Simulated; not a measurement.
**ClGeHO: an energy map over bond length O1–Ge2 and bond length Ge2–Cl3**

A grid of calculations on ClGeHO, SMILES [OH][Ge][Cl], to see where the energy is lowest and how it rises around there.

Method: RHF/def2-TZVP; program: unnamed code.

## 1. The system as given

SMILES `[OH][Ge][Cl]`, 4 atoms, charge 0, spin multiplicity 1.

Atoms are counted from 1 here; the program's logs count them from 0.

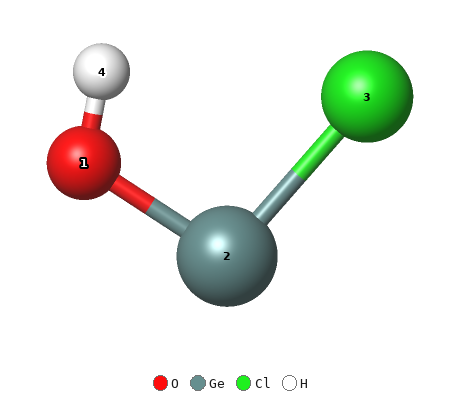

Start geometry, drawn with oxygen red, germanium teal, chlorine green, hydrogen white; atoms are numbered from 1 in the order of the file.

Geometry (Å):

```mol
ClGeHO
  3D, bonds by distance, orders not assigned

  4  3  0  0  0  0  0  0  0  0999 V2000
   -0.8807    0.5902   -0.4843 O   0  0
   -0.6185   -0.6283    0.8144 Ge  0  0
    1.6009   -0.8563    0.5867 Cl  0  0
   -0.0461    0.8342   -0.9370 H   0  0
  1  2  8  0
  1  4  8  0
  2  3  8  0
M  END
```

## 2. Relaxing the molecule

input.yaml

```yaml
crystal:
  periodic: [false, false, false]
  atoms:
    - { symbol: O, position_ang: [-0.880746, 0.590189, -0.484281] }
    - { symbol: Ge, position_ang: [-0.618458, -0.628284, 0.814375] }
    - { symbol: Cl, position_ang: [1.600891, -0.85627, 0.586736] }
    - { symbol: H, position_ang: [-0.046086, 0.834165, -0.93703] }
basis:
  gaussian: { orbitals: def2-TZVP }
hamiltonian:
  xc: hf
output:
  forces: true
relax:
  f_tol: 0.003
  max_steps: 120
```

Run with:

```sh
$ dft run input.yaml --threads 1 --pin off --max-ram 2560MiB --backend cpu --events-out ev --progress --plain --runs-dir out
```

Standard output, cut to the lines that bear on the results:

```text
Warning: RAYON_NUM_THREADS=1 ignored (pool sized by the plan → 1); use --threads N
[...]
Functional definition: HF
[...]
1013 factors; their error is unknown
[...]
mean field -71033.45727834 eV, -2610.4314067723 hartree, gradient 1.9e-5 eV, S^2 0.000000; 0 other end points of the search recorded, 0 dependent functions left out
[...]
reference -71033.45727834 eV, -2610.4314067723 hartree; 29, 29 occupied and 93, 93 virtual orbitals, 1013 factors
relax step   1: F+E_penalty+E_count = -71033.45727834 eV  Δ(F+E_penalty+E_count) = +0.000e0 eV  max|allowed force component| = 2.018e0 eV/Å  Δτ_max = 0.0000 Å  (35 SCF iters, accepted)
[...]
relax step   7: F+E_penalty+E_count = -71033.54892501 eV  Δ(F+E_penalty+E_count) = +1.310e-5 eV  max|allowed force component| = 6.426e-3 eV/Å  Δτ_max = 0.0036 Å  (33 SCF iters, rejected (line search))
[...]
relax step   8: F+E_penalty+E_count = -71033.54895078 eV  Δ(F+E_penalty+E_count) = -1.267e-5 eV  max|allowed force component| = 1.058e-4 eV/Å  Δτ_max = 0.0013 Å  (34 SCF iters, accepted)
1013 factors; their error is unknown
[...]
mean field -71033.54895078 eV, -2610.4347756725 hartree, gradient 2.1e-5 eV, S^2 0.000000; 1 other end points of the search recorded, 0 dependent functions left out
[...]
reference -71033.54895078 eV, -2610.4347756725 hartree; 29, 29 occupied and 93, 93 virtual orbitals, 1013 factors
Total energy: -71033.54895078 eV, -2610.4347756725 hartree
Atom 0 at    -0.835993     0.563366    -0.464351 Å, force     0.000015     0.000001     0.000066 eV/Å
Atom 1 at    -0.604322    -0.617095     0.798874 Å, force     0.000076     0.000010    -0.000065 eV/Å
Atom 2 at     1.590938    -0.873747     0.608396 Å, force     0.000012    -0.000078     0.000104 eV/Å
Atom 3 at    -0.095022     0.867276    -0.963119 Å, force    -0.000103     0.000068    -0.000106 eV/Å
Dipole moment:    -0.197202     0.034855     0.004006 e Å
```

It took 39 s on 1 thread of Arm Neoverse N1, shared host; peak memory 0.23 GiB.

The steps of the relaxation:

```tsv
step	energy from step 1 (eV)	largest force component (eV/Å)
1	0.0000	2.0182
2	-0.0724	0.5390
3	-0.0860	0.2030
4	-0.0892	0.1206
5	-0.0912	0.0407
6	-0.0917	0.0126
7	-0.0916	0.0064
8	-0.0917	0.0001
```

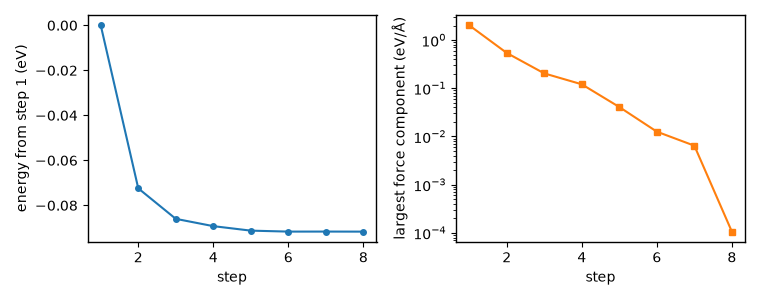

Energy and largest force along the relaxation.

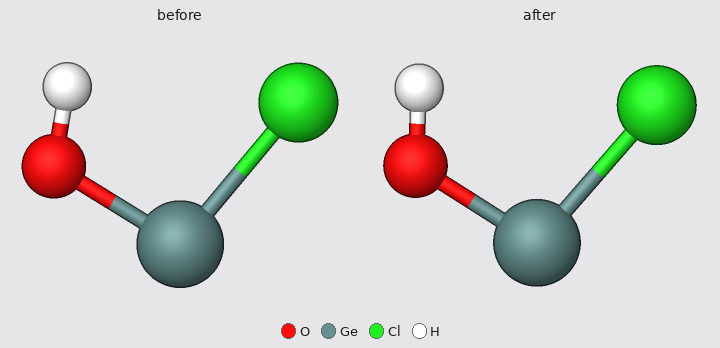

Before and after, at one scale.

Close pairs (by a distance rule), those that changed most:

```tsv
bond	before (Å)	after (Å)	change (Å)
O1–Ge2	1.800	1.744	-0.056
O1–H4	0.980	0.943	-0.037
Ge2–Cl3	2.243	2.218	-0.024
```

## 3. Plan of the scan

- bond length O1–Ge2: 15 values from 1.465 to 2.268 Å
- bond length Ge2–Cl3: 15 values from 1.819 to 3.328 Å

Nothing else is relaxed (all other coordinates rigid). Energies count from the relaxed molecule at the same level.

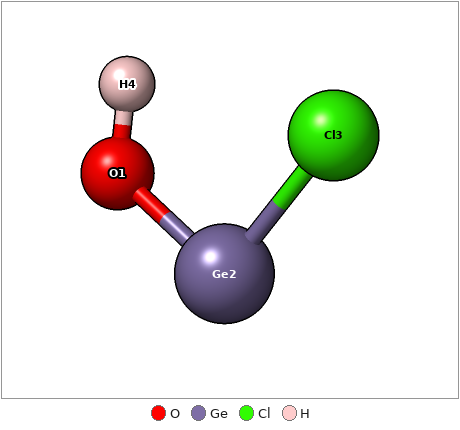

The geometry at bond length O1–Ge2 = 1.809 Å, bond length Ge2–Cl3 = 2.035 Å.

Of the runs on the grid, 3 are shown in the steps below; the others differ only in the two coordinates.

## 4. The run at bond length O1–Ge2 = 1.752 Å, bond length Ge2–Cl3 = 2.250 Å

input.yaml

```yaml
crystal:
  periodic: [false, false, false]
  atoms:
    - { symbol: O, position_ang: [-0.835993, 0.563366, -0.464351] }
    - { symbol: Ge, position_ang: [-0.603311, -0.622245, 0.804385] }
    - { symbol: Cl, position_ang: [1.623215, -0.882552, 0.611194] }
    - { symbol: H, position_ang: [-0.095022, 0.867276, -0.963119] }
basis:
  gaussian: { orbitals: def2-TZVP }
hamiltonian:
  xc: hf
output:
  forces: true
```

Run with:

```sh
$ dft run input.yaml --threads 1 --pin off --max-ram 2560MiB --backend cpu --events-out ev --progress --plain --runs-dir out
```

Standard output, cut to the lines that bear on the results:

```text
Warning: RAYON_NUM_THREADS=1 ignored (pool sized by the plan → 1); use --threads N
[...]
[... 1 set-up line as earlier in the session ...]
[...]
1013 factors; their error is unknown
[...]
mean field -71033.54153406 eV, -2610.4345031128 hartree, gradient 1.8e-5 eV, S^2 0.000000; 0 other end points of the search recorded, 0 dependent functions left out
[...]
reference -71033.54153406 eV, -2610.4345031128 hartree; 29, 29 occupied and 93, 93 virtual orbitals, 1013 factors
Total energy: -71033.54153406 eV, -2610.4345031128 hartree
Atom 0 at    -0.835993     0.563366    -0.464351 Å, force     0.037533    -0.186697     0.199664 eV/Å
Atom 1 at    -0.603311    -0.622245     0.804385 Å, force     0.337196     0.136856    -0.225435 eV/Å
Atom 2 at     1.623215    -0.882552     0.611194 Å, force    -0.387368     0.055513     0.022253 eV/Å
Atom 3 at    -0.095022     0.867276    -0.963119 Å, force     0.012639    -0.005672     0.003518 eV/Å
Dipole moment:    -0.242749     0.035277     0.013414 e Å
```

It took 3.9 s on 1 thread of Arm Neoverse N1, shared host; peak memory 0.22 GiB.

On the map this point reads 0.7 kJ/mol.

## 5. Point bond length O1–Ge2 = 1.809 Å, bond length Ge2–Cl3 = 2.035 Å

input.yaml

```yaml
crystal:
  periodic: [false, false, false]
  atoms:
    - { symbol: O, position_ang: [-0.835993, 0.563366, -0.464351] }
    - { symbol: Ge, position_ang: [-0.595741, -0.660818, 0.845662] }
    - { symbol: Cl, position_ang: [1.418028, -0.896251, 0.670931] }
    - { symbol: H, position_ang: [-0.095022, 0.867276, -0.963119] }
basis:
  gaussian: { orbitals: def2-TZVP }
hamiltonian:
  xc: hf
output:
  forces: true
```

Run with:

```sh
$ dft run input.yaml --threads 1 --pin off --max-ram 2560MiB --backend cpu --events-out ev --progress --plain --runs-dir out
```

Standard output, cut to the lines that bear on the results:

```text
Warning: RAYON_NUM_THREADS=1 ignored (pool sized by the plan → 1); use --threads N
[...]
[... 1 set-up line as earlier in the session ...]
[...]
1013 factors; their error is unknown
[...]
mean field -71033.23269517 eV, -2610.4231534932 hartree, gradient 1.9e-5 eV, S^2 0.000000; 0 other end points of the search recorded, 0 dependent functions left out
[...]
reference -71033.23269517 eV, -2610.4231534932 hartree; 29, 29 occupied and 93, 93 virtual orbitals, 1013 factors
Total energy: -71033.23269517 eV, -2610.4231534932 hartree
Atom 0 at    -0.835993     0.563366    -0.464351 Å, force    -0.006830    -0.786280     0.876411 eV/Å
Atom 1 at    -0.595741    -0.660818     0.845662 Å, force    -3.384469     1.321647    -0.736658 eV/Å
Atom 2 at     1.418028    -0.896251     0.670931 Å, force     3.380919    -0.468800    -0.211521 eV/Å
Atom 3 at    -0.095022     0.867276    -0.963119 Å, force     0.010380    -0.066566     0.071768 eV/Å
Dipole moment:     0.099081    -0.066230     0.052230 e Å
```

Run time: 3.9 s. Hardware: 1 thread of Arm Neoverse N1, shared host; peak memory 0.23 GiB.

Energy on the map's scale: 31 kJ/mol.

## 6. Point bond length O1–Ge2 = 2.268 Å, bond length Ge2–Cl3 = 2.897 Å

input.yaml

```yaml
crystal:
  periodic: [false, false, false]
  atoms:
    - { symbol: O, position_ang: [-0.835993, 0.563366, -0.464351] }
    - { symbol: Ge, position_ang: [-0.534782, -0.971432, 1.178053] }
    - { symbol: Cl, position_ang: [2.331994, -1.306592, 0.929309] }
    - { symbol: H, position_ang: [-0.095022, 0.867276, -0.963119] }
basis:
  gaussian: { orbitals: def2-TZVP }
hamiltonian:
  xc: hf
output:
  forces: true
```

Run with:

```sh
$ dft run input.yaml --threads 1 --pin off --max-ram 2560MiB --backend cpu --events-out ev --progress --plain --runs-dir out
```

Standard output, cut to the lines that bear on the results:

```text
Warning: RAYON_NUM_THREADS=1 ignored (pool sized by the plan → 1); use --threads N
[...]
[... 1 set-up line as earlier in the session ...]
[...]
1013 factors; their error is unknown
[...]
mean field -71030.05925905 eV, -2610.3065318667 hartree, gradient 1.1e-5 eV, S^2 0.000000; 0 other end points of the search recorded, 0 dependent functions left out
[...]
reference -71030.05925905 eV, -2610.3065318667 hartree; 29, 29 occupied and 93, 93 virtual orbitals, 1013 factors
Total energy: -71030.05925905 eV, -2610.3065318667 hartree
Atom 0 at    -0.835993     0.563366    -0.464351 Å, force     0.059871    -3.146642     3.488182 eV/Å
Atom 1 at    -0.534782    -0.971432     1.178053 Å, force     2.392517     3.152490    -4.026498 eV/Å
Atom 2 at     2.331994    -1.306592     0.929309 Å, force    -2.799496     0.297966     0.275547 eV/Å
Atom 3 at    -0.095022     0.867276    -0.963119 Å, force     0.347109    -0.303815     0.262769 eV/Å
Dipole moment:    -1.021870    -0.273480     0.525910 e Å
```

Run time: 4 s. Hardware: 1 thread of Arm Neoverse N1, shared host; peak memory 0.22 GiB.

On the map this point reads 337 kJ/mol.

## 7. All points together

225 points were computed. Energies in kJ/mol, from the relaxed molecule at the same level:

| bond length Ge2–Cl3 (Å) ↓, bond length O1–Ge2 (Å) → | 1.465 | 1.523 | 1.580 | 1.637 | 1.695 | 1.752 | 1.809 | 1.866 | 1.924 | 1.981 | 2.038 | 2.096 | 2.153 | 2.210 | 2.268 |
| --- | --- | --- | --- | --- | --- | --- | --- | --- | --- | --- | --- | --- | --- | --- | --- |
| 3.328 | 371 | 294 | 247 | 222 | 213 | 217 | 229 | 247 | 271 | 297 | 325 | 355 | 385 | 414 | 445 |
| 3.220 | 351 | 273 | 226 | 201 | 192 | 195 | 207 | 225 | 248 | 274 | 301 | 331 | 360 | 390 | 420 |
| 3.112 | 330 | 252 | 205 | 179 | 169 | 172 | 183 | 201 | 224 | 249 | 276 | 305 | 334 | 364 | 393 |
| 3.004 | 309 | 230 | 182 | 156 | 146 | 148 | 159 | 176 | 198 | 223 | 250 | 279 | 307 | 336 | 365 |
| 2.897 | 287 | 208 | 159 | 132 | 122 | 123 | 134 | 150 | 172 | 197 | 223 | 251 | 280 | 308 | 337 |
| 2.789 | 265 | 185 | 136 | 108 | 97 | 98 | 108 | 124 | 145 | 169 | 195 | 223 | 251 | 279 | 307 |
| 2.681 | 244 | 163 | 113 | 85 | 73 | 73 | 82 | 98 | 118 | 141 | 167 | 194 | 221 | 249 | 277 |
| 2.573 | 224 | 143 | 92 | 62 | 49 | 49 | 57 | 72 | 92 | 115 | 139 | 166 | 193 | 220 | 247 |
| 2.466 | 208 | 125 | 73 | 43 | 29 | 27 | 35 | 49 | 68 | 90 | 114 | 140 | 166 | 192 | 219 |
| 2.358 | 196 | 112 | 59 | 27 | 12 | 10 | 17 | 30 | 48 | 69 | 93 | 118 | 143 | 169 | 195 |
| 2.250 | 193 | 107 | 53 | 20 | 4 | 1 | 6 | 19 | 36 | 56 | 79 | 103 | 128 | 153 | 178 |
| 2.142 | 203 | 116 | 60 | 26 | 9 | 4 | 8 | 20 | 36 | 55 | 77 | 100 | 124 | 148 | 173 |
| 2.035 | 235 | 146 | 88 | 52 | 33 | 27 | 31 | 40 | 56 | 74 | 95 | 117 | 140 | 163 | 187 |
| 1.927 | 300 | 208 | 148 | 111 | 90 | 83 | 84 | 93 | 107 | 124 | 143 | 165 | 187 | 209 | 232 |
| 1.819 | 416 | 322 | 259 | 220 | 197 | 188 | 188 | 195 | 207 | 223 | 241 | 261 | 282 | 303 | 325 |

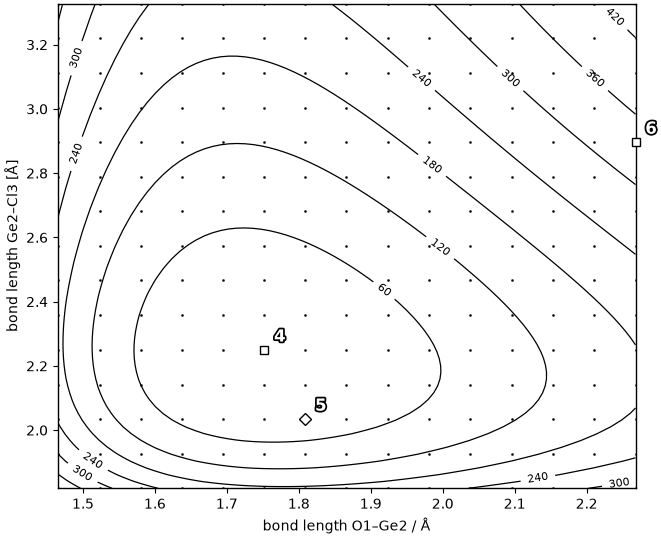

The map; numbers mark the steps of this session that print a point's run. The picture shows contour lines labelled in kJ/mol, dots at the grid points. Between grid points the surface is interpolated.

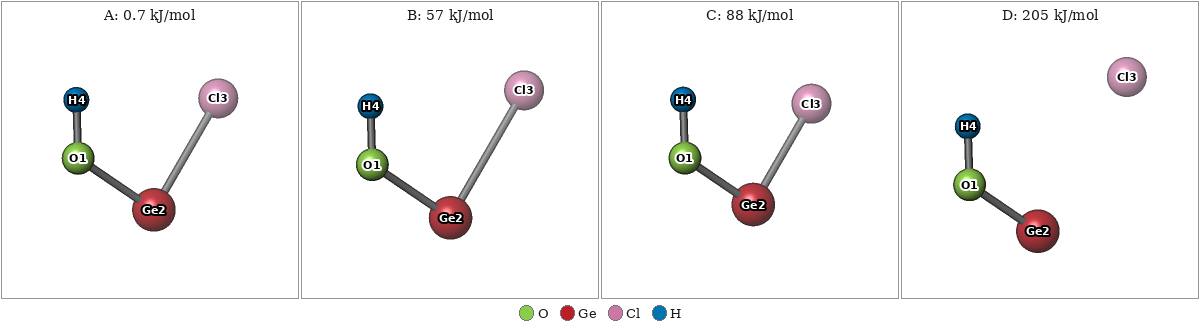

Structures on the grid, at one scale: A at bond length O1–Ge2 = 1.752 Å, bond length Ge2–Cl3 = 2.250 Å; B at bond length O1–Ge2 = 1.809 Å, bond length Ge2–Cl3 = 2.573 Å; C at bond length O1–Ge2 = 1.580 Å, bond length Ge2–Cl3 = 2.035 Å; D at bond length O1–Ge2 = 1.580 Å, bond length Ge2–Cl3 = 3.112 Å.

On the same grid, dipole moment (D):

```csv
"bond length Ge2–Cl3 (Å) ↓, bond length O1–Ge2 (Å) →",1.465,1.523,1.580,1.637,1.695,1.752,1.809,1.866,1.924,1.981,2.038,2.096,2.153,2.210,2.268
3.328,9.9,9.7,9.5,9.3,9.1,9.0,8.8,8.7,8.6,8.5,8.4,8.3,8.2,8.2,8.2
3.220,9.1,8.9,8.7,8.6,8.4,8.2,8.1,8.0,7.8,7.7,7.7,7.6,7.6,7.5,7.5
3.112,8.4,8.2,8.0,7.8,7.6,7.5,7.3,7.2,7.1,7.0,7.0,6.9,6.9,6.9,6.9
3.004,7.6,7.4,7.2,7.0,6.9,6.7,6.6,6.5,6.4,6.3,6.3,6.2,6.2,6.2,6.3
2.897,6.9,6.6,6.5,6.3,6.1,6.0,5.8,5.7,5.6,5.6,5.6,5.6,5.6,5.6,5.7
2.789,6.1,5.9,5.7,5.5,5.3,5.2,5.1,5.0,4.9,4.9,4.8,4.9,4.9,5.0,5.1
2.681,5.3,5.1,4.9,4.7,4.5,4.4,4.3,4.2,4.1,4.1,4.1,4.2,4.3,4.4,4.5
2.573,4.5,4.3,4.1,3.9,3.7,3.6,3.5,3.4,3.4,3.4,3.5,3.6,3.7,3.8,4.0
2.466,3.8,3.5,3.3,3.1,2.9,2.8,2.7,2.6,2.7,2.7,2.8,3.0,3.2,3.4,3.6
2.358,3.1,2.8,2.6,2.3,2.1,2.0,1.9,1.9,1.9,2.1,2.3,2.5,2.8,3.0,3.3
2.250,2.4,2.1,1.8,1.6,1.3,1.2,1.1,1.2,1.4,1.6,1.9,2.2,2.5,2.9,3.2
2.142,1.9,1.6,1.2,0.9,0.6,0.4,0.4,0.7,1.1,1.4,1.8,2.2,2.6,2.9,3.3
2.035,1.6,1.3,1.0,0.7,0.4,0.4,0.6,1.0,1.3,1.7,2.1,2.4,2.8,3.2,3.6
1.927,1.6,1.4,1.2,1.1,1.1,1.1,1.3,1.6,1.9,2.2,2.5,2.9,3.3,3.6,4.0
1.819,1.9,1.8,1.7,1.7,1.7,1.8,2.0,2.2,2.5,2.8,3.1,3.4,3.8,4.1,4.5
```

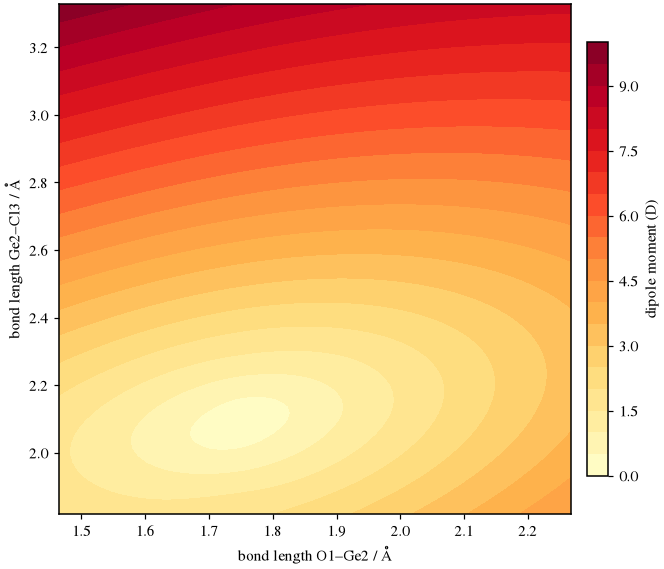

The dipole moment over the grid. The picture shows filled contours. Between grid points the surface is interpolated.

On the same grid, largest force on an atom (eV/Å):

```csv
"bond length Ge2–Cl3 (Å) ↓, bond length O1–Ge2 (Å) →",1.465,1.523,1.580,1.637,1.695,1.752,1.809,1.866,1.924,1.981,2.038,2.096,2.153,2.210,2.268
3.328,17.5,11.4,6.9,3.7,2.0,2.1,3.1,4.0,4.7,5.1,5.4,5.6,5.7,5.7,5.7
3.220,17.6,11.5,7.0,3.8,2.1,2.2,3.1,4.0,4.6,5.1,5.4,5.6,5.7,5.7,5.7
3.112,17.7,11.6,7.1,3.9,2.2,2.3,3.1,4.0,4.6,5.1,5.4,5.6,5.7,5.7,5.7
3.004,17.8,11.7,7.2,4.1,2.3,2.3,3.1,4.0,4.6,5.0,5.3,5.5,5.6,5.7,5.7
2.897,18.0,11.8,7.4,4.2,2.4,2.4,3.1,3.9,4.6,5.0,5.3,5.5,5.6,5.7,5.6
2.789,18.1,12.0,7.5,4.3,2.4,2.4,3.1,3.9,4.5,5.0,5.3,5.5,5.6,5.6,5.6
2.681,18.2,12.1,7.6,4.4,2.4,2.4,3.0,3.8,4.4,4.9,5.2,5.4,5.5,5.5,5.5
2.573,18.3,12.2,7.7,4.4,2.4,2.2,2.8,3.6,4.3,4.7,5.0,5.2,5.4,5.4,5.4
2.466,18.4,12.3,7.7,4.4,2.3,1.9,2.5,3.4,4.0,4.5,4.8,5.0,5.2,5.2,5.2
2.358,18.5,12.3,7.8,4.4,2.0,1.3,2.1,3.0,3.7,4.2,4.5,4.8,4.9,4.9,4.9
2.250,18.5,12.3,7.7,4.3,1.7,0.4,1.7,2.7,3.4,3.9,4.3,4.5,4.6,4.6,4.6
2.142,18.6,12.4,7.8,4.5,2.0,1.1,1.9,2.8,3.5,3.9,4.2,4.4,4.5,4.5,4.5
2.035,18.8,12.7,8.4,5.5,3.8,3.6,3.7,4.2,4.7,5.0,5.2,5.3,5.3,5.3,5.2
1.927,19.5,14.0,10.3,8.1,7.5,7.3,7.2,7.5,7.7,7.9,8.0,8.0,8.0,7.9,7.8
1.819,21.8,17.2,14.5,13.6,13.4,13.2,13.1,13.0,13.1,13.2,13.2,13.2,13.1,13.1,13.0
```

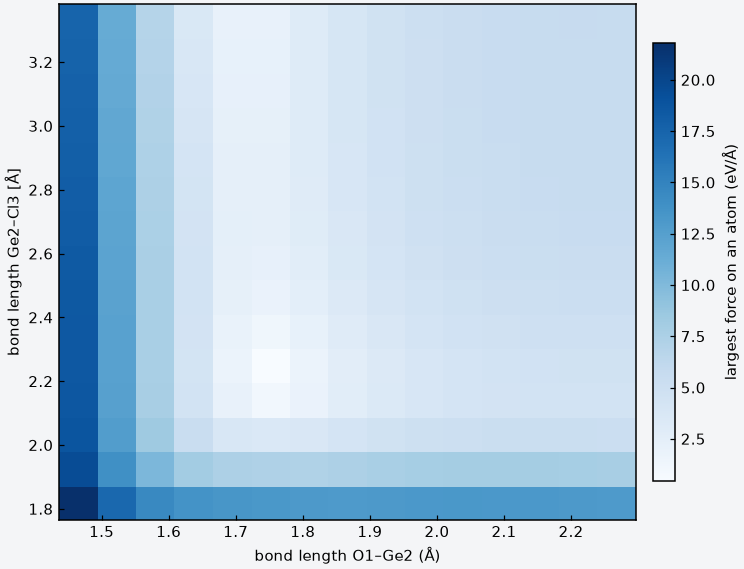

The largest force on an atom over the grid. Drawn: one coloured cell a grid point.

## 8. Results

```
                       quantity                                                                                                                                                               value
                   lowest point                                                                                             bond length O1–Ge2 = 1.752 Å, bond length Ge2–Cl3 = 2.250 Å, 0.7 kJ/mol
         highest computed point                                                                            bond length O1–Ge2 = 2.268 Å, bond length Ge2–Cl3 = 3.328 Å, 444 kJ/mol above the lowest
              dipole moment (D)   0.4 at bond length O1–Ge2 = 1.752 Å, bond length Ge2–Cl3 = 2.142 Å to 9.9 at bond length O1–Ge2 = 1.465 Å, bond length Ge2–Cl3 = 3.328 Å; 1.2 at the lowest point
largest force on an atom (eV/Å)  0.4 at bond length O1–Ge2 = 1.752 Å, bond length Ge2–Cl3 = 2.250 Å to 21.8 at bond length O1–Ge2 = 1.465 Å, bond length Ge2–Cl3 = 1.819 Å; 0.4 at the lowest point
        time for the whole task                                                                                                                                     16 min on 1 thread, shared host
```

The lowest computed point is at bond length O1–Ge2 = 1.752 Å, bond length Ge2–Cl3 = 2.250 Å, 0.7 kJ/mol from the relaxed molecule at the same level. The grid shows no well of another kind. The highest computed point, bond length O1–Ge2 = 2.268 Å, bond length Ge2–Cl3 = 3.328 Å, lies 444 kJ/mol above the lowest. Round the minimum the two coordinates are nearly uncoupled.
